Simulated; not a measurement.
## Single-point calculation of Ta$_{2}$CN

System: Ta$_{2}$CN (R-3m, 4 atoms in the cell).
Method: DFT PBE, scalar-relativistic, plane waves, PAW, spin-polarised.

The structure was made by swapping elements on the sites of another compound; it need not be a known phase. It belongs to a series of runs on one base structure; here: layered alpha-NaFeO2 type (R-3m, No. 166). Figures and captions count atoms from 1; the log counts them from 0 in places.

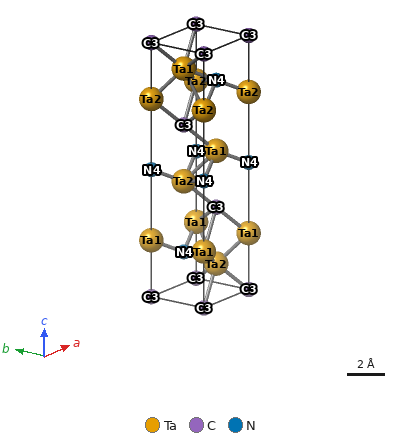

*The structure as given in the input (ball-and-stick view of the cell 3 times as large as that of the calculation, set on its symmetry axes, seen at an oblique angle; atoms are numbered from 1 in the order of the input).*

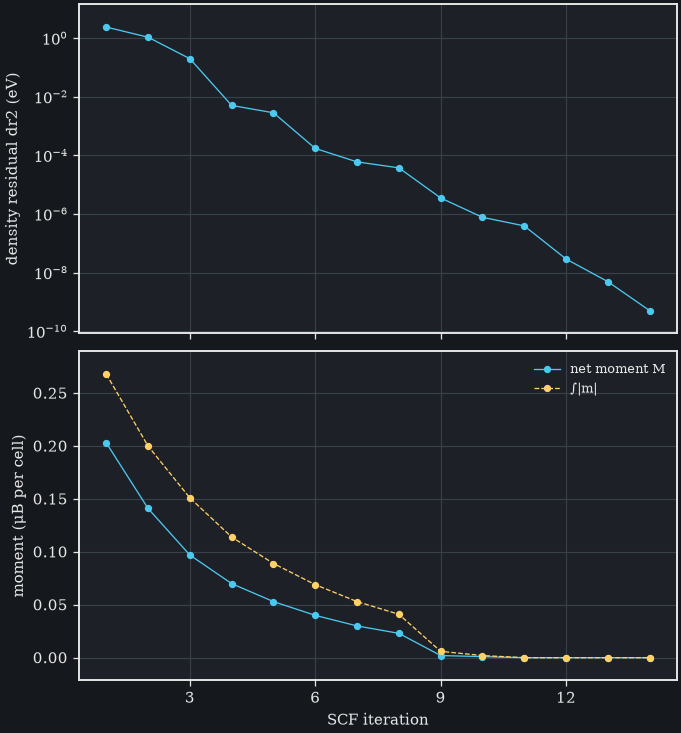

*Convergence of the self-consistent field: density residual dr2 and magnetic moment against the SCF iteration.*

The residual falls at every step. The net moment goes from 0.2 to 0.0 μB per cell, and ∫|m| falls to zero.

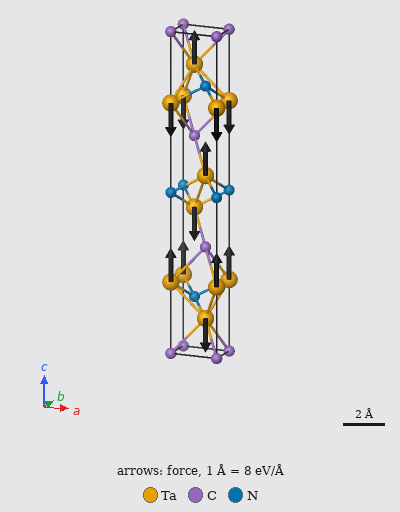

*Forces on the atoms as black arrows (ball-and-stick view of the cell 3 times as large as that of the calculation, set on its symmetry axes, seen slightly off an axis).*

The largest act on Ta1, Ta2 (13.79 eV/Å). Atoms are counted from 1 in the order of the input and aren't labelled in the picture. The geometry is not a stationary point of this energy.

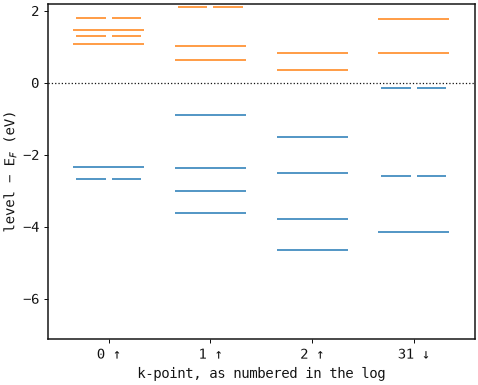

*Kohn–Sham levels near the Fermi level (dotted) at the few k-points that the log prints; levels within 0.02 eV of each other stand side by side.*

The system is metallic on the full mesh.

The input that produced these results follows, with the program's output.

## Input
```yaml
crystal:
  lattice:
    - [1.5338911485, 0.8855924675, 5.3976465627]
    - [-1.5338911485, 0.8855924675, 5.3976465627]
    - [0.0, -1.771184935, 5.3976465627]
  atoms:
    - { symbol: Ta, position: [0.222, 0.222, 0.222], spin: 1.0 }
    - { symbol: Ta, position: [0.778, 0.778, 0.778], spin: 1.0 }
    - { symbol: C, position: [0.0, 0.0, 0.0] }
    - { symbol: "N", position: [0.5, 0.5, 0.5] }
basis:
  ecutwfc: 420
kpoints:
  mp_grid: { grid: [6, 6, 6] }
hamiltonian:
  xc: pbe
scf:
  occupations: { method: gaussian, width: 0.1 }
  lower_state_search: "off"
output:
  forces: true
  stress: true
  eigenvalues: true
  populations: true
magnetization:
  spin_polarized: true
```

Run as:
```bash
dft run input.yaml --threads 1 --pin off --max-ram 2560MiB --backend cpu --events-out ev --progress --plain --runs-dir out
```

## Log
```
basis.fft_grid_basis auto: the FFT boxes are laid along the combinations [[1, 0, -1], [0, 1, -1], [0, 0, 1]] of the cell's own vectors, 3.068, 3.068 and 5.681 Å long. The dense box has 24×24×40 points. Along the cell's own vectors, as sized, it would have 40×40×40, 2.78 times as many. Of the 12 symmetry operations that the crystal satisfies within crystal.symmetry.tolerance (time reversal apart; of a slab, those that keep its plane) the dense box along the cell's own vectors carries 12, and the one as laid loses 8 of those. basis.fft_grid_basis: typed keeps the cell's own vectors: state it where this run's energies or levels are differenced outside the engine with another run's, or held beside a run that keeps those vectors.
Engine: dft, aarch64-unknown-linux-gnu
Pseudopotentials: kind: paw
Pseudopotential: Ta, paw, valence charge 13, recommended cutoff 420 eV (normal), Ta.paw
Pseudopotential: C, paw, valence charge 4, recommended cutoff 420 eV (normal), C.paw
Pseudopotential: N, paw, valence charge 5, recommended cutoff 420 eV (normal), N.paw
Functional definition: PBE
  parameter kappa = 0.804
  parameter beta = 0.06672455060314922
  exchange = pbe_x(kappa = kappa, mu = beta*pi^2/3)
  correlation = pbe_c(beta = beta)
Crystal: 4 atoms, lattice volume = 43.993 Å³
Basis set: ecut = 420 eV, 853 PW (Γ), FFT grids on a1−a3, a2−a3, a3, exchange–correlation on 48×48×80 points (8 copies of the dense FFT grid, shifted against one another)
Bands: 23, of which v1, the nominal top of the filled ones, is band 18 counted from 1 (17 counted from 0)
Symmetry: 12 space group operations
Space group: R-3m (ITA 166), of the structure as read, at distance tolerance 3.5e-5 Å
Magnetic group: BNS 166.97 (UNI 1327), of the structure as read, at distance tolerance 3.5e-5 Å
k-points: 32 of 216
Non-local potential: Ta, projectors of the file, l = 0: 3, l = 1: 2, l = 2: 2, l = 3: 1
Non-local potential: C, projectors of the file, l = 0: 2, l = 1: 2, l = 2: 1
Non-local potential: N, projectors of the file, l = 0: 2, l = 1: 2, l = 2: 1
PAW form: soft (Blöchl's): semilocal exchange-correlation on the pseudo side does not see the compensation charge
PAW one-centre angular grid: Ta, 590 points (default); XC on 64 Gauss nodes
PAW one-centre angular grid: C, 110 points (default); XC on 64 Gauss nodes
PAW one-centre angular grid: N, 110 points (default); XC on 64 Gauss nodes
Initial density: superposition of atomic densities (chi_scale 0.1, normalization cell, long waves kept (reshape's long-wave potential 0.00 eV rms))
Starting moments: Σ|m| = 2 μB on 2 of 4 sites
Initial wavefunctions: pseudopotential atomic-orbital guess
Functional: x = pbe(κ = 0.804, μ = 0.2195149727645171), c = pbe(β = 0.06672455060314922)
SCF iter   1: F=—  HF=-20496.929416 eV  |F-HF|=—  |Δ(HF+E_count)|=         —  Δρ=5.14e-2 (↑5.06e-2 ↓5.14e-2)  dr2=2.38e0  dr2_m=6.38e-1  M=0.203 μB ∫|m|=0.268 μB  β_m=0.30  ethr=3.10e-3  ⟨swp⟩=5.9  Hψ=6826  notcnv=0
preconditioner: auto → Kerker (q_TF=auto, 2.626 Å⁻¹)  [metal: Δε(μ)=0.006 eV  Ē_g=10.270 eV  σ=0.100 eV  W_gap=0.03  n_scr=16 (ndim 8)  ℏωp=24.4 eV  f_vac=0.000  D(μ)=1.47/eV (n_scr^D=10)]
spin=Collinear: Kerker preconditioning applied to the charge; magnetization (m = ρ↑ − ρ↓) channel mixes plain (no charge-response kernel on spin).
SCF iter   2: F=—  HF=-20496.793876 eV  |F-HF|=—  |Δ(HF+E_count)|=   1.36e-1  Δρ=3.66e-2 (↑3.43e-2 ↓3.66e-2)  dr2=1.07e0  dr2_m=3.35e-1  M=0.141 μB ∫|m|=0.200 μB  β_m=0.30  ethr=3.10e-3  ⟨swp⟩=2.0  Hψ=2235  notcnv=0  defer=41
SCF iter   3: F=—  HF=-20496.724614 eV  |F-HF|=—  |Δ(HF+E_count)|=   6.93e-2  Δρ=2.51e-2 (↑2.11e-2 ↓2.51e-2)  dr2=1.98e-1  dr2_m=1.74e-1  M=0.097 μB ∫|m|=0.151 μB  β_m=0.30  ethr=3.05e-3  ⟨swp⟩=2.1  Hψ=2309  notcnv=0  defer=43
SCF iter   4: F=—  HF=-20496.710280 eV  |F-HF|=—  |Δ(HF+E_count)|=   1.43e-2  Δρ=1.53e-2 (↑1.53e-2 ↓1.50e-2)  dr2=5.04e-3  dr2_m=9.07e-2  M=0.070 μB ∫|m|=0.114 μB  β_m=0.30  ethr=5.67e-4  ⟨swp⟩=2.0  Hψ=2744  notcnv=0  defer=66
SCF iter   5: F=—  HF=-20496.729678 eV  |F-HF|=—  |Δ(HF+E_count)|=   1.94e-2  Δρ=1.11e-2 (↑1.11e-2 ↓1.09e-2)  dr2=2.83e-3  dr2_m=4.72e-2  M=0.053 μB ∫|m|=0.089 μB  β_m=0.30  ethr=1.44e-5  ⟨swp⟩=1.8  Hψ=1830  notcnv=0  defer=66
SCF iter   6: F=—  HF=-20496.741020 eV  |F-HF|=—  |Δ(HF+E_count)|=   1.13e-2  Δρ=7.83e-3 (↑7.82e-3 ↓7.83e-3)  dr2=1.72e-4  dr2_m=2.46e-2  M=0.040 μB ∫|m|=0.069 μB  β_m=0.30  ethr=8.09e-6  ⟨swp⟩=2.4  Hψ=2191  notcnv=0  defer=66
SCF iter   7: F=—  HF=-20496.746291 eV  |F-HF|=—  |Δ(HF+E_count)|=   5.27e-3  Δρ=5.67e-3 (↑5.67e-3 ↓5.66e-3)  dr2=5.98e-5  dr2_m=1.29e-2  M=0.030 μB ∫|m|=0.053 μB  β_m=0.30  ethr=4.93e-7  ⟨swp⟩=2.4  Hψ=2290  notcnv=0  defer=66
Mixer restart at iter 7: flushing history
spin-set hold released at iteration 7 (site moments contracting): the magnetisation degrees of freedom join the quasi-Newton model from the next iteration; the mixer history was flushed
SCF iter   8: F=—  HF=-20496.749076 eV  |F-HF|=—  |Δ(HF+E_count)|=   2.78e-3  Δρ=4.12e-3 (↑4.11e-3 ↓4.12e-3)  dr2=3.74e-5  dr2_m=6.81e-3  M=0.023 μB ∫|m|=0.041 μB  β_m=0.65  ethr=1.71e-7  ⟨swp⟩=2.3  Hψ=2285  notcnv=0  defer=66
SCF iter   9: F=—  HF=-20496.752438 eV  |F-HF|=—  |Δ(HF+E_count)|=   3.36e-3  Δρ=2.60e-4 (↑2.60e-4 ↓2.49e-4)  dr2=3.52e-6  dr2_m=2.57e-5  M=0.002 μB ∫|m|=0.006 μB  β_m=0.82  ethr=1.07e-7  ⟨swp⟩=3.0  Hψ=3064  notcnv=0  defer=66
SCF iter  10: F=—  HF=-20496.752455 eV  |F-HF|=—  |Δ(HF+E_count)|=   1.77e-5  Δρ=9.41e-5 (↑9.08e-5 ↓9.41e-5)  dr2=7.70e-7  dr2_m=3.31e-6  M=0.001 μB ∫|m|=0.002 μB  β_m=0.91  ethr=1.01e-8  ⟨swp⟩=2.7  Hψ=2668  notcnv=0  defer=66
SCF iter  11: F=—  HF=-20496.752459 eV  |F-HF|=—  |Δ(HF+E_count)|=   3.80e-6  Δρ=1.04e-5 (↑1.04e-5 ↓9.18e-6)  dr2=3.92e-7  dr2_m=4.95e-9  M=-0.000 μB ∫|m|=0.000 μB  β_m=0.85  ethr=2.20e-9  ⟨swp⟩=3.1  Hψ=2899  notcnv=0  defer=66
iter 12 did not close the SCF: its close was put off for a magnetic moment that had not settled (scf_convergence_deferred on its scf_iter line)
SCF iter  12: F=-20496.752459 eV  HF=-20496.752459 eV  |F-HF|=8.13e-9  |Δ(HF+E_count)|=   3.73e-8  Δρ=3.82e-6 (↑3.76e-6 ↓3.82e-6)  dr2=2.91e-8  dr2_m=1.82e-9  M=-0.000 μB ∫|m|=0.000 μB  β_m=0.93  ethr=2.86e-10  ⟨swp⟩=8.6  Hψ=6174  notcnv=0
iter 13 did not close the SCF: its close was put off for a magnetic moment that had not settled (scf_convergence_deferred on its scf_iter line)
SCF iter  13: F=-20496.752459 eV  HF=-20496.752459 eV  |F-HF|=3.53e-9  |Δ(HF+E_count)|=  4.37e-11  Δρ=1.29e-6 (↑1.29e-6 ↓8.93e-7)  dr2=4.91e-9  dr2_m=7.04e-11  M=0.000 μB ∫|m|=0.000 μB  β_m=0.96  ethr=8.33e-11  ⟨swp⟩=2.0  Hψ=4452  notcnv=0
SCF iter  14: F=-20496.752459 eV  HF=-20496.752459 eV  |F-HF|=3.82e-10  |Δ(HF+E_count)|=  4.22e-10  Δρ=6.53e-7 (↑4.48e-7 ↓6.53e-7)  dr2=5.04e-10  dr2_m=1.51e-11  M=0.000 μB ∫|m|=0.000 μB  ethr=1.40e-11  ⟨swp⟩=1.3  Hψ=3728  notcnv=0
WARN: the starting moments were not kept: the SCF closed with an absolute magnetisation of 2.6e-6 μB, where they sum to 2 μB in size (2 sites). That is at most 0.1 of that sum. Measured as dr2_m measures the in/out step, that magnetisation stands 1.1e-12 eV from none, at or under the dr2_threshold of 1.0e-7 eV: it is no larger than a step whose dr2_m would equal this threshold. The system may hold no moment; this SCF shows only that its start led to no more than that. To try another start: raise the starting moments (crystal.atoms[].spin, magnetization.per_species, magnetization.initial_magnetization, or on a non-collinear deck that types none of these the spinor_matrix: blocks that start its atoms; where the total moment is fixed, keep their sum and leave initial_magnetization as it is; typed ones take the place of any that the run laid by itself, positive ones on a crystal's lanthanoids without a Hubbard term where scf.initial_density.shell_occupations: [] is typed) or, if the notice of its spin-set hold's release reads "site moments contracting" or "site moments show no strong build", lengthen the hold (scf.mixing.spin_hold: { on: { confirm: 4 } }). Each may lead to a state that holds a moment. A second SCF, from the converged charge density, with the starting moments and any scf.initial_density.shell_occupations laid on it anew, would have followed, and was not run: the deck does not ask for one (magnetization.retry_lost_moments is false, the default). To let it run, set magnetization.retry_lost_moments: true and run the deck again, where that key's refused combinations let it; where memory then withholds it, that run's warning says so.
SCF 1 converged in 14 iterations: F = -20496.752459 eV  dr2 = 5.04e-10
  greatest PAW one-centre occupation: 1.000 electrons in one spin orbital (limit 2), on the Ta atom at site 1 (counted from 0), in its partial waves of l = 0
SCF converged after 14 iterations
Magnetization: 0.0000 μB (17.5000 up, 17.5000 down)
Absolute magnetization: 0.0000 μB (∫|ρ↑−ρ↓|, with the PAW one-centre terms)
Spin contamination: 0.0000 ħ² per cell (⟨S²⟩ above its minimum at these occupations)
Per-site moments (μB) at R_I (Å): [(8.341830537423703e-8, 0.8187817221769166), (8.341830542858865e-8, 0.8187817221769166), (6.472566551064002e-7, 1.0425103465299357), (4.2749808172959496e-7, 0.8187817221769166)]
Free energy (F): -20496.752459 eV
Harris-Foulkes:  -20496.752459 eV  (|F-HF|=3.82e-10)
Internal energy: -20496.745818 eV  (E = F + TS)
E sigma→0 (E₀):  -20496.749138 eV
Entropy (-TS):   -0.006641 eV (-1.660 meV/atom)
Fermi energy:    19.709681 eV
--- Per-component energies (eV) ---
  E_band       = -138.998415
  E_kinetic    = 974.797118
  E_local      = -1843.136445  (includes V_loc(G=0)·N_el)
  E_nonlocal   = 108.316417
  E_hartree    = 715.551435
  E_xc         = -551.312653
  E_vxc        = -552.397288  (∫ρ·V_xc dr)
  E_paw        = -17024.488894  (= ΣΔE_a)
  E_vpaw       = -257.681124  (= ΣTr[D̂ρ^β])
  E_aug_tail   = 0.000393  (compensation charges beyond the density's cutoff)
  E_ewald      = -2876.473189
  E_smearing   = -0.006641  (= −TS)
  E_closure    = 0.000000  (closes the sum)
  Σ components = -20496.752459   (vs F -20496.752459, Δ=0.00e0)
--- Forces (eV/Å), atoms counted from 1 ---
  atom   1  Ta     0.00000000    -0.00000000    13.79469204
  atom   2  Ta    -0.00000000     0.00000000   -13.79469204
  atom   3  C      0.00000000     0.00000000     0.00000000
  atom   4  N     -0.00000000     0.00000000     0.00000000
  max |Σ_I F_I| component: 3.55e-15 eV/Å
--- Stress (GPa, compression-positive) ---
       72.143485       0.000000       0.000000
        0.000000      72.143485      -0.000000
        0.000000      -0.000000      25.814650
  P = ⅓ Tr σ = 56.7005 GPa (567.005 kbar)
--- Band table (eV; the first three rows and the last of 64) ---
  k-point 0 ↑: bands = ["-48.8783", "-48.4897", "-16.4883", "-15.4784", "-15.4784", "-14.9499", "-14.9499", "-14.5951", "1.0218", "8.7285", "9.2495", "10.2521", "10.2521", "17.0202", "17.0202", "17.3612", "20.7858", "21.0152", "21.0152", "21.1627", "21.5052", "21.5052", "21.9539"]
  k-point 1 ↑: bands = ["-48.8428", "-48.4996", "-16.5029", "-15.8106", "-15.6106", "-15.0261", "-14.9131", "-14.5513", "1.3242", "8.4575", "9.8676", "10.6368", "11.0638", "16.0834", "16.6936", "17.3375", "18.8200", "20.3516", "20.7203", "21.8053", "21.8178", "22.4492", "24.5945"]
  k-point 2 ↑: bands = ["-48.7578", "-48.5331", "-16.6559", "-16.2839", "-15.8262", "-15.0538", "-14.8850", "-14.6112", "1.6721", "9.0715", "10.5864", "11.3371", "12.3724", "15.0591", "15.9146", "17.2114", "18.1906", "20.0687", "20.5461", "22.0610", "22.6785", "23.4050", "24.9409"]
  k-point 31 ↓: bands = ["-48.8778", "-48.4902", "-16.4640", "-15.4778", "-15.4778", "-14.9507", "-14.9507", "-14.6293", "1.1039", "7.9920", "10.2839", "10.2839", "10.3477", "15.5466", "17.1030", "17.1030", "19.5744", "19.5744", "20.5353", "21.4864", "23.6923", "23.6923", "24.1821"]
--- Löwdin populations: 4 sites ---
  site symbol       q [e]    m [muB]
     0     Ta     12.3247     0.0000
     1     Ta     12.3247     0.0000
     2      C      4.7067     0.0000
     3      N      5.4996     0.0000
  spilling = 0.004123 (of n_electrons = 35.000000)
```

## File populations.tsv
```
# site	symbol	l	j	q_up	q_dn
# orbitals = lowdin
# n_electrons = 35.000000
# spilling = 0.004123
0	Ta	0_5S	-	0.965936	0.965936
0	Ta	0_6S	-	0.245028	0.245028
0	Ta	1_5P	-	2.984224	2.984224
0	Ta	2_5D	-	1.967152	1.967152
1	Ta	0_5S	-	0.965936	0.965936
1	Ta	0_6S	-	0.245028	0.245028
1	Ta	1_5P	-	2.984224	2.984224
1	Ta	2_5D	-	1.967152	1.967152
2	C	0_2S	-	0.730023	0.730023
2	C	1_2P	-	1.623346	1.623345
3	N	0_2S	-	0.677056	0.677056
3	N	1_2P	-	2.072746	2.072745
```

## Key numbers

- outcome: converged
- space group (tolerance 0.01 Å): R-3m (166)
- electrons treated: 35
- free energy: −20496.7525 eV
- Fermi energy: 19.710 eV
- gap on the k-point mesh: none (metallic)
- net moment of the cell: 0.00 μB
- integrated absolute moment: 0.00 μB
- pressure: 56.70 GPa
- largest force (length of the vector): 13.795 eV/Å
- hardware: 1 thread of Arm Neoverse V2, 24 GiB of memory available, shared host
- wall time: 5.8 s
- peak memory: 0.33 GiB

The program warns: some starting moments were not kept. Spin–orbit coupling is left out, which matters for Ta.
